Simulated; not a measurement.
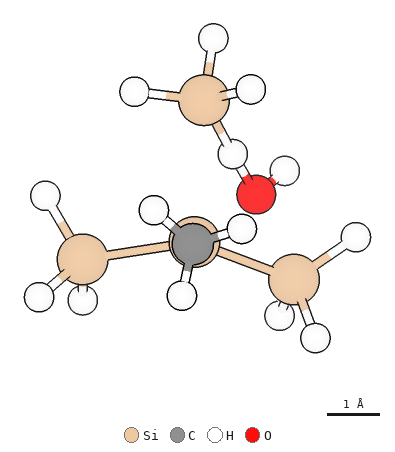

This is the input geometry for a constrained relaxation of CH₁₄OSi₄. Style: ball-and-stick. Shown at a tilt.

The reaction that was planned forms Si1–O7, Si2–H6 and breaks Si1–Si2, H6–O7 (atoms numbered from 1 in input order).

Theory: RKS PBE0-D4/def2-SVP.

Input
```yaml
crystal:
  periodic: [false, false, false]
  atoms:
    - {symbol: Si, position_ang: [-0.095200, 0.164400, -0.599500]}
    - {symbol: Si, position_ang: [0.881400, 0.588400, 1.962700]}
    - {symbol: Si, position_ang: [1.753100, -0.824400, -1.633700]}
    - {symbol: Si, position_ang: [-2.159400, -0.885900, -0.244100]}
    - {symbol: C, position_ang: [-0.096500, 2.034800, -1.029700]}
    - {symbol: H, position_ang: [-0.056800, -0.815100, 1.508700]}
    - {symbol: O, position_ang: [-0.795900, -1.836300, 1.175500]}
    - {symbol: H, position_ang: [0.130700, 1.802800, 2.297100]}
    - {symbol: H, position_ang: [2.179000, 1.041900, 1.451700]}
    - {symbol: H, position_ang: [1.218800, 0.012500, 3.275800]}
    - {symbol: H, position_ang: [1.427300, -2.175500, -2.099800]}
    - {symbol: H, position_ang: [2.929000, -0.950400, -0.763900]}
    - {symbol: H, position_ang: [2.214000, -0.095200, -2.825500]}
    - {symbol: H, position_ang: [-2.915800, -0.550900, 0.965300]}
    - {symbol: H, position_ang: [-2.187900, -2.255700, -0.739900]}
    - {symbol: H, position_ang: [-3.018500, -0.191400, -1.267600]}
    - {symbol: H, position_ang: [0.866100, 2.496900, -0.830600]}
    - {symbol: H, position_ang: [-0.321100, 2.183500, -2.082600]}
    - {symbol: H, position_ang: [-0.846200, 2.575600, -0.459600]}
    - {symbol: H, position_ang: [-1.106100, -2.320000, 1.939600]}
basis:
  gaussian: {orbitals: def2-SVP}
hamiltonian: {xc: pbe0, dispersion: d4}
relax: {f_tol: 0.04, max_steps: 150, escape_saddle: false, constraints: [{distance: [0, 6]}, {distance: [1, 5]}, {distance: [0, 1]}, {distance: [5, 6]}]}
```

Command:
```bash
dft run in.yaml --threads 4 --pin off --events-out ev --progress --plain --max-ram 46080MiB --backend cuda --devices 0, --max-vram 37GiB
```

Where does the constrained relaxation end?

Answer. H10 moves most after the best rigid fit: 1.25 Å. Largest moves by element: H 1.25 Å, O 1.16 Å, Si 0.32 Å, C 0.16 Å. Some distances before and after: Si4–O7 2.186 → 3.066 Å, Si1–H6 2.325 → 2.063 Å, Si4–H15 1.457 → 1.492 Å, Si1–C5 1.919 → 1.887 Å. Among the angles between lasting bonds that change: H6–Si2–H9 129.2° → 97.7°, H6–Si2–H8 116.7° → 143.4°, Si3–Si1–Si4 125.0° → 112.4°. After 20 accepted moves (22 points after the start) the energy has fallen by 59.8 kJ/mol. Largest force component left free by the constraints: 0.76 eV/Å at the start, 0.031 eV/Å at the end. The line search rejected the trial steps at points 10, 17 of the run, counted from 0. The run took about 40 s of wall time on a shared GPU.

Final geometry:

```xyz
20

Si   -0.1058    0.3485   -0.5161
Si    0.7473    0.7455    2.0941
Si    1.5359   -1.0110   -1.4936
Si   -2.1740   -0.7367   -0.3342
C    -0.1750    2.1330   -1.1258
H     0.2835   -0.6957    1.2201
O     0.3337   -1.9662    0.9309
H     0.5355    2.2251    2.1691
H     2.1992    0.4416    2.2262
H    -0.0289    0.1108    3.2023
H     0.9389   -2.3094   -1.9145
H     2.6937   -1.2072   -0.5761
H     2.0419   -0.3040   -2.7195
H    -2.5524   -0.9138    1.1025
H    -2.1089   -2.0707   -0.9997
H    -3.2541    0.0743   -0.9865
H     0.8128    2.6140   -1.0640
H    -0.4905    2.1372   -2.1828
H    -0.8968    2.7298   -0.5485
H    -0.3360   -2.3450    1.5161
```

After the run, drawn alike:

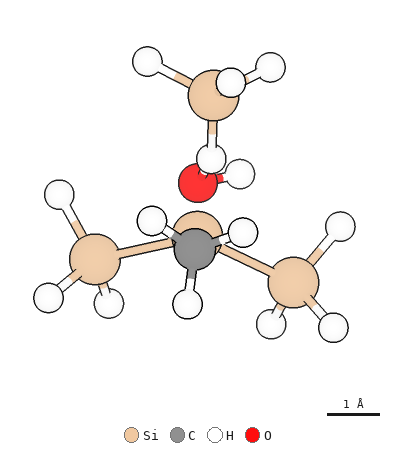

Hardware used: one NVIDIA H100 GPU, with 4 threads of AMD EPYC 7R13. The host and GPU were shared, and the program was a development build.
